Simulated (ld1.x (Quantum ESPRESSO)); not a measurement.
**Pseudopotential generation for Yb: TM, PBE**

Task: generate the file, and judge it by its errors in other configurations, its logarithmic derivatives, its ghosts and its cutoff.

Program: ld1.x (Quantum ESPRESSO) 7.5. Reference atom: PBE, fully relativistic, spherical and spin-unpolarised. All values are calculated.

**1. Settings**

Typed settings, in words:

```
element                 : ytterbium (Yb, Z = 70)
type                    : norm-conserving Troullier–Martins (Kleinman–Bylander form)
frozen core             : [Xe]
valence charge          : 16
reference configuration : 4f14 5d0 6s2 6p0
partial waves           : 6s (bound): rc 3.00 bohr; 6p (bound, empty): rc 2.95 bohr; 5d (bound, empty): rc 2.45 bohr; 4f (bound): rc 1.30 bohr
local potential         : all-electron potential smoothed inside 1.55 bohr (lloc = -1)
core correction         : not asked for
```

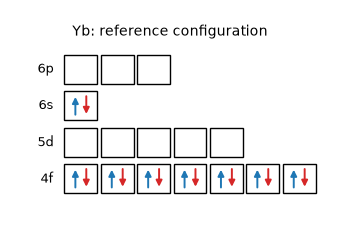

The outer shells as boxes. The arrows follow Hund's rule for the drawing; the calculation itself is spin-unpolarised.

An earlier all-electron run gives the scale for the radii.

All-electron outer shells of the reference configuration (PBE, scalar-relativistic, ld1.x):

```tsv
shell	level (eV)	outermost node (bohr)	outermost maximum (bohr)
5s	-54.92	0.58	1.07
5p	-27.42	0.62	1.24
6s	-3.92	1.47	3.28
4f	-3.01	–	0.49
6p	-1.11	1.81	4.66
5d	-0.67	0.70	2.12
```

**2. Generation**

Yb.in reads:

```
 &input
   title='Yb', zed=70., rel=2, dft='PBE', iswitch=3,
   config='[Xe] 4f14 5d0 6s2 6p0', rel_dist='average',
   nld=7, rlderiv=3.25, eminld=-2.0, emaxld=5.0, deld=0.02
 /
 &inputp
   pseudotype=2, tm=.true., lloc=-1, rcloc=1.55,
   nlcc=.false.,
   file_pseudopw='Yb.UPF', file_wfcaegen='ae.wfc', file_wfcncgen='nc.wfc', file_beta='beta', file_chi='chi'
 /
4
6S  1  0   2.00   0.00  3.00  3.00  0.0
6P  2  1   0.00   0.00  2.95  2.95  0.0
5D  3  2   0.00   0.00  2.45  2.45  0.0
4F  4  3  14.00   0.00  1.30  1.30  0.0
 &test
   configts(1)='4f14 5d0 6s2 6p0'
 /
```

Command:

```console
$ ld1.x < Yb.in > Yb.out
```

What the program wrote to Yb.out (without the banner and most projector matrices):

```text
     Program LD1 v.7.5
 state nlj           4           3   2.5000000000000000       not converged
 state nlj           4           3   3.5000000000000000       not converged
 state nlj           4           3   2.5000000000000000       not converged
 state nlj           4           3   3.5000000000000000       not converged
 state nlj           5           2   1.5000000000000000       not converged
 state nlj           5           2   2.5000000000000000       not converged
 state nlj           6           0  0.50000000000000000       not converged
 state nlj           6           1  0.50000000000000000       not converged
 state nlj           6           1   1.5000000000000000       not converged
 classical turning point too close to mesh           5           2           2
 classical turning point too close to mesh           5           2          -3
 classical turning point too close to mesh           4           3           3
 classical turning point too close to mesh           4           3          -4
     --------------------------- All-electron run ----------------------------

     Yb
     dirac relativistic calculation

     atomic number is 70.00
     dft =PBE   lsd =0 sic =0 latt =0  beta=0.20 tr2=1.0E-14
     Exchange-correlation= PBE
                           (   1   4   3   4   0   0   0)
     mesh =1269 r(mesh) =  99.63413 a.u. xmin = -7.00 dx = 0.01250
     1 Ry =  13.60569312 eV, c = 137.03599908

     n l j   nl                  e(Ry)          e(Ha)          e(eV)
     Spin orbit split results
     1 0 0.5 1S 1( 2.00)     -4495.8187     -2247.9093    -61168.7289
     2 0 0.5 2S 1( 2.00)      -761.2298      -380.6149    -10357.0584
     2 1 0.5 2P 1( 2.00)      -725.9899      -362.9950     -9877.5959
     2 1 1.5 2P 1( 4.00)      -649.0279      -324.5140     -8830.4745
     3 0 0.5 3S 1( 2.00)      -171.5739       -85.7869     -2334.3816
     3 1 0.5 3P 1( 2.00)      -156.0430       -78.0215     -2123.0735
     3 1 1.5 3P 1( 4.00)      -139.7072       -69.8536     -1900.8127
     4 0 0.5 4S 1( 2.00)       -33.7549       -16.8775      -459.2590
     4 1 0.5 4P 1( 2.00)       -27.4733       -13.7367      -373.7938
     4 1 1.5 4P 1( 4.00)       -23.7760       -11.8880      -323.4886
     3 2 1.5 3D 1( 4.00)      -113.3136       -56.6568     -1541.7106
     3 2 2.5 3D 1( 6.00)      -109.7450       -54.8725     -1493.1573
     5 0 0.5 5S 1( 2.00)        -4.0294        -2.0147       -54.8223
     5 1 0.5 5P 1( 2.00)        -2.3366        -1.1683       -31.7905
     5 1 1.5 5P 1( 4.00)        -1.8895        -0.9447       -25.7078
     4 2 1.5 4D 1( 4.00)       -13.4563        -6.7281      -183.0819
     4 2 2.5 4D 1( 6.00)       -12.7833        -6.3916      -173.9252
     4 3 2.5 4F 1( 6.00)        -0.2763        -0.1381        -3.7587
     4 3 3.5 4F 1( 8.00)        -0.1795        -0.0898        -2.4427
     5 2 1.5 5D 1( 0.00)        -0.0578        -0.0289        -0.7864
     5 2 2.5 5D 1( 0.00)        -0.0446        -0.0223        -0.6073
     6 0 0.5 6S 1( 2.00)        -0.2883        -0.1442        -3.9231
     6 1 0.5 6P 1( 0.00)        -0.0946        -0.0473        -1.2876
     6 1 1.5 6P 1( 0.00)        -0.0764        -0.0382        -1.0396
     Averaged results
     1 0     1S 1( 2.00)     -4495.8187     -2247.9093    -61168.7289
     2 0     2S 1( 2.00)      -761.2298      -380.6149    -10357.0584
     2 1     2P 1( 6.00)      -674.6819      -337.3410     -9179.5149
     3 0     3S 1( 2.00)      -171.5739       -85.7869     -2334.3816
     3 1     3P 1( 6.00)      -145.1524       -72.5762     -1974.8996
     4 0     4S 1( 2.00)       -33.7549       -16.8775      -459.2590
     4 1     4P 1( 6.00)       -25.0084       -12.5042      -340.2570
     3 2     3D 1(10.00)      -111.1725       -55.5862     -1512.5786
     5 0     5S 1( 2.00)        -4.0294        -2.0147       -54.8223
     5 1     5P 1( 6.00)        -2.0385        -1.0193       -27.7354
     4 2     4D 1(10.00)       -13.0525        -6.5262      -177.5879
     4 3     4F 1(14.00)        -0.2210        -0.1105        -3.0067
     5 2     5D 1( 0.00)        -0.0499        -0.0250        -0.6789
     6 0     6S 1( 2.00)        -0.2883        -0.1442        -3.9231
     6 1     6P 1( 0.00)        -0.0825        -0.0412        -1.1223

     final scf error:  6.8E-15 reached in  36 iterations

     Etot =  -28151.930386 Ry,  -14075.965193 Ha, -383026.525649 eV

     Ekin =   31282.328971 Ry,   15641.164485 Ha,  425617.768149 eV
     Encl =  -69918.297269 Ry,  -34959.148634 Ha, -951286.896318 eV
     Eh   =   11073.333421 Ry,    5536.666710 Ha,  150660.376372 eV
     Exc  =    -589.295509 Ry,    -294.647754 Ha,   -8017.773853 eV

     normalization and overlap integrals

     s(1S/1S) =  1.000000  <r> =   0.0197  <r2> =    0.0005  r(max) =   0.0123
     s(2S/2S) =  1.000000  <r> =   0.0827  <r2> =    0.0081  r(max) =   0.0708
     s(2P/2P) =  1.000000  <r> =   0.0687  <r2> =    0.0059  r(max) =   0.0531
     s(2P/2P) =  1.000000  <r> =   0.0762  <r2> =    0.0071  r(max) =   0.0594
     s(3S/3S) =  1.000000  <r> =   0.2162  <r2> =    0.0536  r(max) =   0.1997
     s(3P/3P) =  1.000000  <r> =   0.2061  <r2> =    0.0494  r(max) =   0.1876
     s(3P/3P) =  1.000000  <r> =   0.2201  <r2> =    0.0562  r(max) =   0.1997
     s(4S/4S) =  1.000000  <r> =   0.4878  <r2> =    0.2689  r(max) =   0.4557
     s(4P/4P) =  1.000000  <r> =   0.4956  <r2> =    0.2799  r(max) =   0.4557
     s(4P/4P) =  1.000000  <r> =   0.5280  <r2> =    0.3175  r(max) =   0.4851
     s(3D/3D) =  1.000000  <r> =   0.1935  <r2> =    0.0440  r(max) =   0.1575
     s(3D/3D) =  1.000000  <r> =   0.1978  <r2> =    0.0459  r(max) =   0.1615
     s(5S/5S) =  1.000000  <r> =   1.2091  <r2> =    1.6495  r(max) =   1.0661
     s(5P/5P) =  1.000000  <r> =   1.3688  <r2> =    2.1398  r(max) =   1.1636
     s(5P/5P) =  1.000000  <r> =   1.4887  <r2> =    2.5370  r(max) =   1.2542
     s(4D/4D) =  1.000000  <r> =   0.5534  <r2> =    0.3560  r(max) =   0.4851
     s(4D/4D) =  1.000000  <r> =   0.5649  <r2> =    0.3709  r(max) =   0.4973
     s(4F/4F) =  1.000000  <r> =   0.7780  <r2> =    0.8483  r(max) =   0.4790
     s(4F/4F) =  1.000000  <r> =   0.8043  <r2> =    0.9287  r(max) =   0.4851
     s(5D/5D) =  1.000000  <r> =   3.7186  <r2> =   18.5362  r(max) =   2.0422
     s(5D/5D) =  1.000000  <r> =   4.0358  <r2> =   21.9290  r(max) =   2.1739
     s(6S/6S) =  1.000000  <r> =   3.9254  <r2> =   17.6347  r(max) =   3.2838
     s(6P/6P) =  1.000000  <r> =   5.5171  <r2> =   35.4383  r(max) =   4.4327
     s(6P/6P) =  1.000000  <r> =   5.9968  <r2> =   41.8469  r(max) =   4.7779

     ------------------------ End of All-electron run ------------------------

     --------------------- Generating NC pseudopotential ---------------------

      Generating local potential from pseudized AE potential:
      Matching radius rcloc =   1.5500

      Local pseudo, rcloc= 1.532 Estimated cut-off energy=    10.67 Ry

     Fully relativistic calculation: |psi|^2

     Wfc 6S LC norm =  0.99997178 SC norm =  0.00002653 missing  0.00000169

     Wfc 6P LC norm =  0.99998668 SC norm =  0.00001303 missing  0.00000029

     Wfc 6P LC norm =  0.99998856 SC norm =  0.00000934 missing  0.00000210

     Wfc 5D LC norm =  0.99995811 SC norm =  0.00004168 missing  0.00000021

     Wfc 5D LC norm =  0.99996415 SC norm =  0.00003250 missing  0.00000335

     Wfc 4F LC norm =  0.99929237 SC norm =  0.00070763 missing  0.00000000

     Wfc 4F LC norm =  0.99931486 SC norm =  0.00068505 missing  0.00000009

      Wfc   6S  rcut= 3.009  Using Troullier-Martins method

      Wfc   6P  rcut= 2.934  Using Troullier-Martins method

      Wfc   6P  rcut= 2.934  Using Troullier-Martins method

      Wfc   5D  rcut= 2.463  Using Troullier-Martins method

      Wfc   5D  rcut= 2.463  Using Troullier-Martins method

      Wfc   4F  rcut= 1.286  Using Troullier-Martins method

      Wfc   4F  rcut= 1.286  Using Troullier-Martins method

     ------------------- End of pseudopotential generation -------------------

 state nlj           4           3   2.5000000000000000       not converged
 state nlj           4           3   3.5000000000000000       not converged
 state nlj           4           3   2.5000000000000000       not converged
 state nlj           4           3   3.5000000000000000       not converged
 state nlj           5           2   1.5000000000000000       not converged
 state nlj           5           2   2.5000000000000000       not converged
 state nlj           6           0  0.50000000000000000       not converged
 state nlj           6           1  0.50000000000000000       not converged
 state nlj           6           1   1.5000000000000000       not converged
 classical turning point too close to mesh           5           2           2
 classical turning point too close to mesh           5           2          -3
 classical turning point too close to mesh           4           3           3
 classical turning point too close to mesh           4           3          -4
     [... the all-electron block is printed once more ...]


     Computing logarithmic derivative in   3.26342
     Computing logarithmic derivative in   3.26342
     Computing the partial wave expansion
     R is outside the sphere for l=    0 j= 0.50
     R is outside the sphere for l=    1 j= 0.50
     R is outside the sphere for l=    1 j= 1.50
     R is outside the sphere for l=    2 j= 1.50
     R is outside the sphere for l=    2 j= 2.50
     R is outside the sphere for l=    3 j= 2.50
     R is outside the sphere for l=    3 j= 3.50

     ---------------------- Testing the pseudopotential ----------------------

     Yb
     dirac relativistic calculation

     atomic number is 70.00   valence charge is 16.00
     dft =PBE   lsd =0 sic =0 latt =0  beta=0.20 tr2=1.0E-14
     mesh =1269 r(mesh) =  99.63413 xmin = -7.00 dx = 0.01250

     n l  j  nl             e AE (Ry)       e PS (Ry)    De AE-PS (Ry)
     4 3 2.5 4F   1( 6.00)       -0.27626       -0.27624       -0.00003
     4 3 3.5 4F   1( 8.00)       -0.17953       -0.17955        0.00001
     3 2 1.5 5D   1( 0.00)       -0.05780       -0.05780       -0.00000
     3 2 2.5 5D   1( 0.00)       -0.04463       -0.04463        0.00000
     1 0 0.5 6S   1( 2.00)       -0.28834       -0.28834        0.00000
     2 1 0.5 6P   1( 0.00)       -0.09463       -0.09463       -0.00000
     2 1 1.5 6P   1( 0.00)       -0.07641       -0.07641       -0.00000

     eps = 1.5E-15  iter = 25

     Etot =  -28151.930386 Ry,  -14075.965193 Ha, -383026.525649 eV
     Etotps =  -229.916590 Ry,    -114.958295 Ha,   -3128.174565 eV

     Ekin =     482.072072 Ry,     241.036036 Ha,    6558.924671 eV
     Encl =    -616.528832 Ry,    -308.264416 Ha,   -8388.302094 eV
     Ehrt =     235.241682 Ry,     117.620841 Ha,    3200.626133 eV
     Ecxc =     -30.296437 Ry,     -15.148218 Ha,    -412.204022 eV
     Epseu=    -300.405074 Ry,    -150.202537 Ha,   -4087.219252 eV

     ---------------------- End of pseudopotential test ----------------------
```

Run time: 11 s. Hardware: 1 thread, shared host. This counts the later configuration tests of the new file too.

[end of part 1 of 2]
